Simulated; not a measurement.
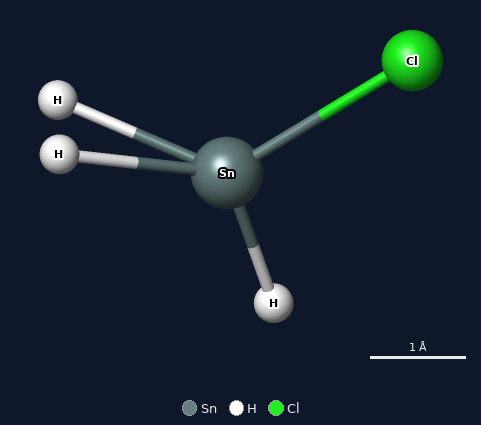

**Figure 1.** The input geometry (ball-and-stick view, seen at a tilt). Sticks mark near contacts. Bond lengths as drawn: Cl–Sn 2.41 Å and H–Sn 1.74 to 1.94 Å.

# SnH₃Cl: geometry relaxation

SnH₃Cl, computed with RKS revPBE-D4/def2-TZVP.

The input holds or restrains some coordinates. It belongs to a series of runs on one base structure; here: pulled along the bonds that form and break, towards end B.

**The program's output**
```
The last accepted step is kept in [file] (removed where the run ends without a failure and the disk answers)
Engine: dft, aarch64-unknown-linux-gnu
Functional definition: revPBE
  parameter kappa = 1.245
  parameter beta = 0.06672455060314922
  exchange = pbe_x(kappa = kappa, mu = beta*pi^2/3)
  correlation = pbe_c(beta = beta)
776 factors; their error is unknown
mean field evaluation 1: about -18396.6802 eV, gradient 2.4e1 eV
mean field evaluation 2: about -18383.3270 eV, gradient 7.0e1 eV
mean field evaluation 4: about -18398.8455 eV, gradient 9.5e0 eV
mean field evaluation 8: about -18398.8462 eV, gradient 9.5e0 eV
mean field evaluation 16: about -18399.1525 eV, gradient 1.1e-5 eV
mean field -18399.15245671 eV, -676.1563813905 hartree, gradient 1.1e-5 eV, S^2 0.000000; 3 other end points of the search recorded, 0 dependent functions left out
the calculation of the forces begins
reference -18399.15251179 eV, -676.1563834149 hartree; 21, 21 occupied and 84, 84 virtual orbitals, 776 factors
relax step   1: F+E_penalty+E_count = -18399.36400178 eV  Δ(F+E_penalty+E_count) = +0.000e0 eV  max|allowed force component| = 1.929e0 eV/Å  E_restraint = 31.83746104 eV  max|allowed force component, restraints' pulls added| = 4.670e1 eV/Å  Δτ_max = 0.0000 Å  (110 SCF iters, accepted)
  distance H 1 - H 2 = 1.0100 Å
  distance Sn 0 - H 1 = 1.9399 Å
  distance Sn 0 - H 2 = 1.9400 Å
these checks for a lower state are left out or cut short: starts, cluster_reference, orbital_swaps, neighbouring_geometries, increment
776 factors; their error is unknown
mean field evaluation 32: about -18398.2359 eV, gradient 1.7e1 eV
mean field -18399.68161835 eV, -676.1758277223 hartree, gradient 2.1e-5 eV, S^2 0.000000; 0 other end points of the search recorded, 0 dependent functions left out
the calculation of the forces begins
reference -18399.68167354 eV, -676.1758297503 hartree; 21, 21 occupied and 84, 84 virtual orbitals, 776 factors
relax step   2: F+E_penalty+E_count = -18399.96936971 eV  Δ(F+E_penalty+E_count) = -6.054e-1 eV  max|allowed force component| = 4.849e0 eV/Å  E_restraint = 17.11078169 eV  max|allowed force component, restraints' pulls added| = 3.470e1 eV/Å  Δτ_max = 0.1951 Å  (68 SCF iters, accepted)
  distance H 1 - H 2 = 0.9845 Å
  distance Sn 0 - H 1 = 2.2204 Å
  distance Sn 0 - H 2 = 2.2205 Å
these checks for a lower state are left out or cut short: starts, cluster_reference, orbital_swaps, neighbouring_geometries, increment
776 factors; their error is unknown
mean field -18400.55459200 eV, -676.2079089121 hartree, gradient 1.2e-5 eV, S^2 0.000000; 0 other end points of the search recorded, 0 dependent functions left out
the calculation of the forces begins
reference -18400.55464824 eV, -676.2079109788 hartree; 21, 21 occupied and 84, 84 virtual orbitals, 776 factors
relax step   3: F+E_penalty+E_count = -18400.79357461 eV  Δ(F+E_penalty+E_count) = -8.242e-1 eV  max|allowed force component| = 3.023e0 eV/Å  E_restraint = 5.77994120 eV  max|allowed force component, restraints' pulls added| = 1.777e1 eV/Å  Δτ_max = 0.1948 Å  (36 SCF iters, accepted)
  distance H 1 - H 2 = 0.8321 Å
  distance Sn 0 - H 1 = 2.5182 Å
  distance Sn 0 - H 2 = 2.5183 Å
these checks for a lower state are left out or cut short: starts, cluster_reference, orbital_swaps, neighbouring_geometries, increment
776 factors; their error is unknown
mean field -18401.30329734 eV, -676.2354233261 hartree, gradient 1.2e-5 eV, S^2 0.000000; 0 other end points of the search recorded, 0 dependent functions left out
the calculation of the forces begins
reference -18401.30335419 eV, -676.2354254149 hartree; 21, 21 occupied and 84, 84 virtual orbitals, 776 factors
relax step   4: F+E_penalty+E_count = -18401.51741214 eV  Δ(F+E_penalty+E_count) = -7.238e-1 eV  max|allowed force component| = 2.798e0 eV/Å  E_restraint = 0.31547774 eV  max|allowed force component, restraints' pulls added| = 2.819e0 eV/Å  Δτ_max = 0.1945 Å  (35 SCF iters, accepted)
  distance H 1 - H 2 = 0.7169 Å
  distance Sn 0 - H 1 = 2.8457 Å
  distance Sn 0 - H 2 = 2.8457 Å
these checks for a lower state are left out or cut short: starts, cluster_reference, orbital_swaps, neighbouring_geometries, increment
776 factors; their error is unknown
mean field evaluation 64: about -18402.0994 eV, gradient 1.8e-1 eV
mean field -18402.09252359 eV, -676.2644268556 hartree, gradient 2.5e-5 eV, S^2 0.000000; 0 other end points of the search recorded, 0 dependent functions left out
the calculation of the forces begins
reference -18402.09258120 eV, -676.2644289728 hartree; 21, 21 occupied and 84, 84 virtual orbitals, 776 factors
relax step   5: F+E_penalty+E_count = -18402.30084537 eV  Δ(F+E_penalty+E_count) = -7.834e-1 eV  max|allowed force component| = 1.294e0 eV/Å  E_restraint = 0.08354833 eV  max|allowed force component, restraints' pulls added| = 1.771e0 eV/Å  Δτ_max = 0.1944 Å  (28 SCF iters, accepted)
  distance H 1 - H 2 = 0.7340 Å
  distance Sn 0 - H 1 = 2.9332 Å
  distance Sn 0 - H 2 = 2.9332 Å
these checks for a lower state are left out or cut short: starts, cluster_reference, orbital_swaps, neighbouring_geometries, increment
776 factors; their error is unknown
mean field -18402.43235756 eV, -676.2769155238 hartree, gradient 1.9e-5 eV, S^2 0.000000; 0 other end points of the search recorded, 0 dependent functions left out
the calculation of the forces begins
reference -18402.43241549 eV, -676.2769176524 hartree; 21, 21 occupied and 84, 84 virtual orbitals, 776 factors
relax step   6: F+E_penalty+E_count = -18402.64037203 eV  Δ(F+E_penalty+E_count) = -3.395e-1 eV  max|allowed force component| = 8.108e-1 eV/Å  E_restraint = 0.06650538 eV  max|allowed force component, restraints' pulls added| = 1.005e0 eV/Å  Δτ_max = 0.1949 Å  (28 SCF iters, accepted)
  distance H 1 - H 2 = 0.7245 Å
  distance Sn 0 - H 1 = 2.9517 Å
  distance Sn 0 - H 2 = 2.9517 Å
these checks for a lower state are left out or cut short: starts, cluster_reference, orbital_swaps, neighbouring_geometries, increment
776 factors; their error is unknown
mean field -18402.53304901 eV, -676.2806158662 hartree, gradient 1.3e-5 eV, S^2 0.000000; 0 other end points of the search recorded, 0 dependent functions left out
the calculation of the forces begins
reference -18402.53310681 eV, -676.2806179903 hartree; 21, 21 occupied and 84, 84 virtual orbitals, 776 factors
relax step   7: F+E_penalty+E_count = -18402.74420508 eV  Δ(F+E_penalty+E_count) = -1.038e-1 eV  max|allowed force component| = 1.240e0 eV/Å  E_restraint = 0.04320869 eV  max|allowed force component, restraints' pulls added| = 2.515e-1 eV/Å  Δτ_max = 0.1956 Å  (29 SCF iters, accepted)
  distance H 1 - H 2 = 0.7120 Å
  distance Sn 0 - H 1 = 2.9494 Å
  distance Sn 0 - H 2 = 2.9493 Å
these checks for a lower state are left out or cut short: starts, cluster_reference, orbital_swaps, neighbouring_geometries, increment
776 factors; their error is unknown
mean field -18402.53593970 eV, -676.2807220972 hartree, gradient 1.1e-5 eV, S^2 0.000000; 0 other end points of the search recorded, 0 dependent functions left out
the calculation of the forces begins
reference -18402.53599730 eV, -676.2807242138 hartree; 21, 21 occupied and 84, 84 virtual orbitals, 776 factors
relax step   8: F+E_penalty+E_count = -18402.74882176 eV  Δ(F+E_penalty+E_count) = -4.617e-3 eV  max|allowed force component| = 1.375e0 eV/Å  E_restraint = 0.03736634 eV  max|allowed force component, restraints' pulls added| = 1.674e-1 eV/Å  Δτ_max = 0.0606 Å  (30 SCF iters, accepted)
  distance H 1 - H 2 = 0.7083 Å
  distance Sn 0 - H 1 = 2.9489 Å
  distance Sn 0 - H 2 = 2.9489 Å
these checks for a lower state are left out or cut short: starts, cluster_reference, orbital_swaps, neighbouring_geometries, increment
776 factors; their error is unknown
mean field evaluation 96: about -18402.5370 eV, gradient 1.1e-5 eV
mean field -18402.53702869 eV, -676.2807621167 hartree, gradient 1.1e-5 eV, S^2 0.000000; 0 other end points of the search recorded, 0 dependent functions left out
the calculation of the forces begins
reference -18402.53708625 eV, -676.2807642319 hartree; 21, 21 occupied and 84, 84 virtual orbitals, 776 factors
relax step   9: F+E_penalty+E_count = -18402.75005081 eV  Δ(F+E_penalty+E_count) = -1.229e-3 eV  max|allowed force component| = 1.394e0 eV/Å  E_restraint = 0.03701321 eV  max|allowed force component, restraints' pulls added| = 3.472e-2 eV/Å  Δτ_max = 0.0169 Å  (31 SCF iters, accepted)
  distance H 1 - H 2 = 0.7078 Å
  distance Sn 0 - H 1 = 2.9497 Å
  distance Sn 0 - H 2 = 2.9497 Å
```

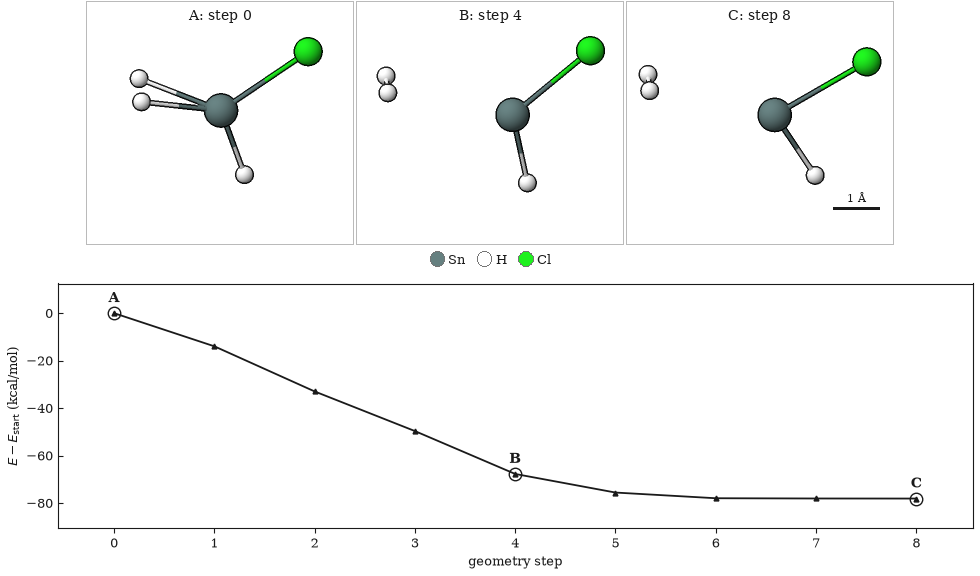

**Figure 2.** Frames of the restrained relaxation (ball-and-stick view, seen at a tilt) above the curves, on which the letters mark them (the first geometry is step 0 here and step 1 in the log).

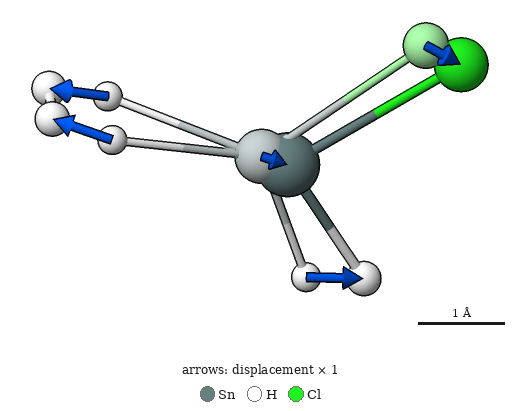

**Figure 3.** Start (faint) and end (solid) with the displacements as blue arrows, at true length (ball-and-stick view, seen at a tilt). The two geometries are laid on each other by the best rigid fit. After 8 geometry steps the energy has fallen by 78.1 kcal/mol. The largest force component goes from 1.9 to 1.4 eV/Å. The largest moves after the best rigid fit, 0.75 Å, are those of H2 and H3. Largest moves by element: H 0.75 Å, Cl 0.50 Å, Sn 0.33 Å. Distances before and after: Sn1–H2 1.940 → 2.950 Å, H2–H3 1.010 → 0.708 Å, Sn1–H5 1.739 → 1.814 Å, Sn1–Cl4 2.408 → 2.414 Å. New bonds form: H2–H3 (1.01 → 0.71 Å). Bonds break: Sn1–H2 (1.94 → 2.95 Å), Sn1–H3 (1.94 → 2.95 Å). Among the angles that change: Cl4–Sn1–H5 109.5° → 92.9°. (Atoms are counted from 1 in the order of the input.)

```
776 factors; their error is unknown
mean field -18402.53702869 eV, -676.2807621167 hartree, gradient 1.4e-5 eV, S^2 0.000000; 1 other end points of the search recorded, 0 dependent functions left out
the calculation of the forces begins
reference -18402.53708625 eV, -676.2807642319 hartree; 21, 21 occupied and 84, 84 virtual orbitals, 776 factors
Total energy: -18402.75010837 eV, -676.2885926504 hartree
Atom 0 at    -0.263897    -0.025423    -0.189435 Å, force    -0.504780     0.011735    -0.359360 eV/Å
Atom 1 at     1.920759    -0.000096     1.792300 Å, force    -0.621844    -0.007473     1.393802 eV/Å
Atom 2 at     2.329924     0.001068     1.214807 Å, force     1.107893    -0.002469    -1.048745 eV/Å
Atom 3 at    -1.528499     1.827484    -1.079984 Å, force    -0.003276    -0.006996    -0.001930 eV/Å
Atom 4 at    -1.354387    -1.256234    -0.956288 Å, force     0.022007     0.005203     0.016233 eV/Å
Dipole moment:     0.464523    -0.357671     0.327384 e Å
```

**Trajectory as extended XYZ (Å, eV, eV/Å), 9 frames, from step=1 to step=9**
```
5
Properties=species:S:1:pos:R:3:forces:R:3 step=1 energy=-18399.36400
Sn    0.0000    0.0000    0.0000    0.5947  -0.0536   0.4167
H     1.2376    0.0000    1.4939   -1.8092   0.0627   0.6692
H     1.8209    0.0000    0.6694    0.0255   0.0631  -1.9286
Cl   -1.1351    1.9666   -0.8025    0.6153  -0.4560   0.4358
H    -0.8195   -1.4198   -0.5794    0.5737   0.3839   0.4069
5
Properties=species:S:1:pos:R:3:forces:R:3 step=2 energy=-18399.96937
Sn   -0.1592   -0.0007   -0.1127   -0.3270   1.0761  -0.2365
H     1.3242    0.0003    1.5395    4.3446  -0.1437  -2.2588
H     1.8927    0.0003    0.7358   -0.6851  -0.1435   4.8487
Cl   -1.1348    1.9680   -0.8023   -1.5460   1.6324  -1.0920
H    -0.8190   -1.4211   -0.5791   -1.7865  -2.4214  -1.2614
5
Properties=species:S:1:pos:R:3:forces:R:3 step=3 energy=-18400.79357
Sn   -0.3180    0.0101   -0.2250    2.6033   0.5479   1.8370
H     1.4694   -0.0016    1.5489    2.0762  -0.0643  -1.1162
H     1.9499   -0.0016    0.8696   -0.3617  -0.0642   2.3295
Cl   -1.1556    1.9886   -0.8170   -2.0764   2.6039  -1.4670
H    -0.8417   -1.4487   -0.5951   -2.2414  -3.0233  -1.5832
5
Properties=species:S:1:pos:R:3:forces:R:3 step=4 energy=-18401.51741
Sn   -0.4433    0.0266   -0.3138    2.7980  -0.3354   1.9746
H     1.6542   -0.0045    1.6091   -0.2525  -0.0271   1.1054
H     2.0683   -0.0045    1.0239    0.9580  -0.0271  -0.6061
Cl   -1.2369    2.0601   -0.8745   -1.7752   2.0832  -1.2537
H    -0.9383   -1.5310   -0.6634   -1.7283  -1.6936  -1.2202
5
Properties=species:S:1:pos:R:3:forces:R:3 step=5 energy=-18402.30085
Sn   -0.4026    0.0260   -0.2854    1.2937  -0.4318   0.9113
H     1.7609   -0.0007    1.6951    0.0350  -0.0169   0.5135
H     2.1848   -0.0007    1.0959    0.4956  -0.0169  -0.1379
Cl   -1.3424    2.0647   -0.9489   -0.9438   0.6258  -0.6660
H    -1.0969   -1.5426   -0.7753   -0.8805  -0.1601  -0.6211
5
Properties=species:S:1:pos:R:3:forces:R:3 step=6 energy=-18402.64037
Sn   -0.3362   -0.0007   -0.2390    0.1458  -0.2111   0.1005
H     1.8455    0.0067    1.7491   -0.2068  -0.0088   0.8108
H     2.2640    0.0068    1.1577    0.6954  -0.0087  -0.4646
Cl   -1.4279    1.9947   -1.0092   -0.3373  -0.0694  -0.2376
H    -1.2414   -1.4607   -0.8772   -0.2972   0.2980  -0.2092
5
Properties=species:S:1:pos:R:3:forces:R:3 step=7 energy=-18402.74420
Sn   -0.2744   -0.0322   -0.1960   -0.6056  -0.0743  -0.4297
H     1.9089    0.0111    1.7864   -0.5148  -0.0027   1.2399
H     2.3204    0.0112    1.2053    0.9980  -0.0025  -0.8973
Cl   -1.4975    1.8780   -1.0581    0.0199  -0.1721   0.0143
H    -1.3536   -1.3213   -0.9563    0.1026   0.2515   0.0728
5
Properties=species:S:1:pos:R:3:forces:R:3 step=8 energy=-18402.74882
Sn   -0.2621   -0.0346   -0.1878   -0.6018  -0.0222  -0.4273
H     1.9219    0.0064    1.7933   -0.6085  -0.0038   1.3746
H     2.3313    0.0069    1.2154    1.0941  -0.0017  -1.0300
Cl   -1.5202    1.8311   -1.0741    0.0278  -0.0449   0.0199
H    -1.3669   -1.2629   -0.9654    0.0884   0.0725   0.0628
5
Properties=species:S:1:pos:R:3:forces:R:3 step=9 energy=-18402.75005
Sn   -0.2639   -0.0254   -0.1894   -0.5048   0.0117  -0.3594
H     1.9208   -0.0001    1.7923   -0.6218  -0.0075   1.3938
H     2.3299    0.0011    1.2148    1.1079  -0.0025  -1.0487
Cl   -1.5285    1.8275   -1.0800   -0.0033  -0.0070  -0.0019
H    -1.3544   -1.2562   -0.9563    0.0220   0.0052   0.0162
```

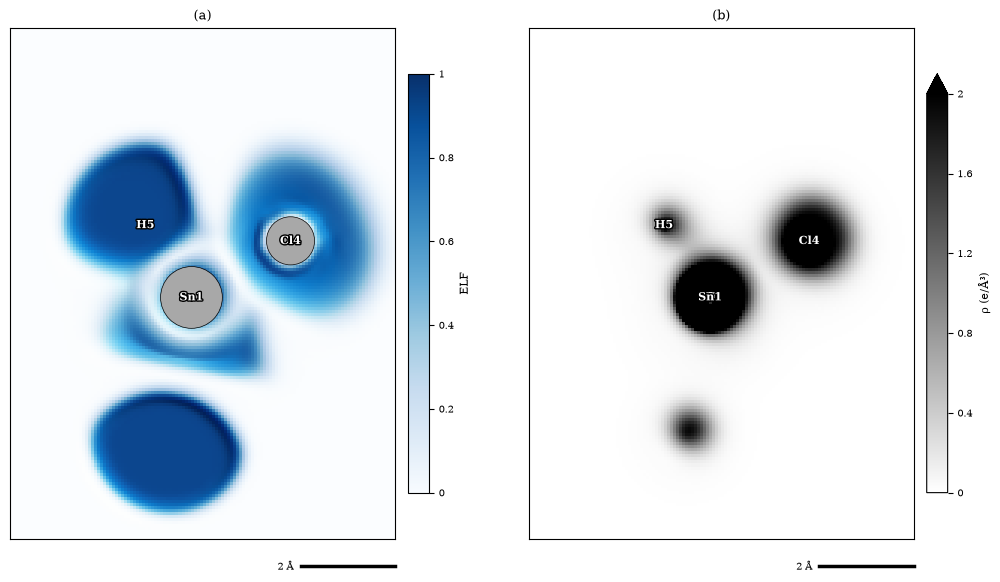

**Figure 4.** (a) ELF; (b) electron density on the plane of atoms Cl4, Sn1 and H5. Grey discs, where drawn, cover atomic cores. The section cuts through Sn, Cl and H sites. Sn–Cl (2.41 Å): ρ is about 0.52 e/Å³ halfway; the ELF peaks at about 0.80 in the valence shell of Cl, 0.8 Å from its nucleus, and drops to about 0.15 between the two atoms. Sn–H (1.81 Å): ρ is about 0.91 e/Å³ halfway, with its minimum of 0.64 e/Å³ about 1.1 Å from Sn; the ELF climbs to about 1 towards the hydrogen, as it does in any bond to H.

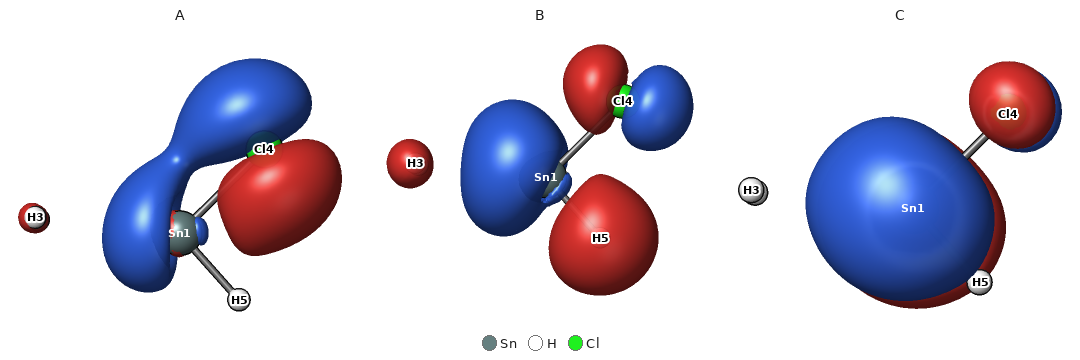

**Figure 5.** Three frontier orbitals at ±0.08 Å⁻³ᐟ² (red and blue are the two phases). A is the HOMO−1 (−7.28 eV). B is the HOMO (−5.76 eV). It lies mainly on Sn1 (50 %), H5 (25 %) and Cl4 (20 %). C is the LUMO (−3.71 eV). Its weight (Hirshfeld) is mainly on Sn1 (85 %) and Cl4 (10 %). The HOMO–LUMO gap is 2.05 eV between the orbital energies.

This output came from the following input.

**Input**
```yaml
crystal:
  periodic: [false, false, false]
  atoms:
    - { symbol: Sn, position_ang: [0.0, 0.0, 0.0] }
    - { symbol: H, position_ang: [1.2376, 0.0, 1.4939] }
    - { symbol: H, position_ang: [1.8209, 0.0, 0.6694] }
    - { symbol: Cl, position_ang: [-1.1351, 1.9666, -0.8025] }
    - { symbol: H, position_ang: [-0.8195, -1.4198, -0.5794] }
basis:
  gaussian: { orbitals: def2-TZVP }
hamiltonian:
  xc: revpbe
  dispersion: d4
relax:
  f_tol: 0.15
  max_steps: 25
  restrain:
    - { distance: [1, 2], at: 0.66, k: 30.0 }
    - { distance: [0, 1], at: 2.94, k: 30.0 }
    - { distance: [0, 2], at: 2.94, k: 30.0 }
output:
  orbitals: {}
```

Command:
```bash
dft run input.yaml --threads 2 --pin off --max-ram 3072MiB --backend cpu --events-out ev --progress --plain --runs-dir out
```

**Key numbers**

```tsv
quantity	value
outcome	converged under the restraints of the input
total energy	−18402.7501 eV
mean-field energy	−18402.5371 eV
largest force (length of the vector) at the end, held atoms and coordinates included	1.526 eV/Å
hardware	2 threads of Arm Neoverse V2, 24 GiB of memory available, shared host
wall time	12 s (CPU time 22 s)
peak memory	0.16 GiB
```
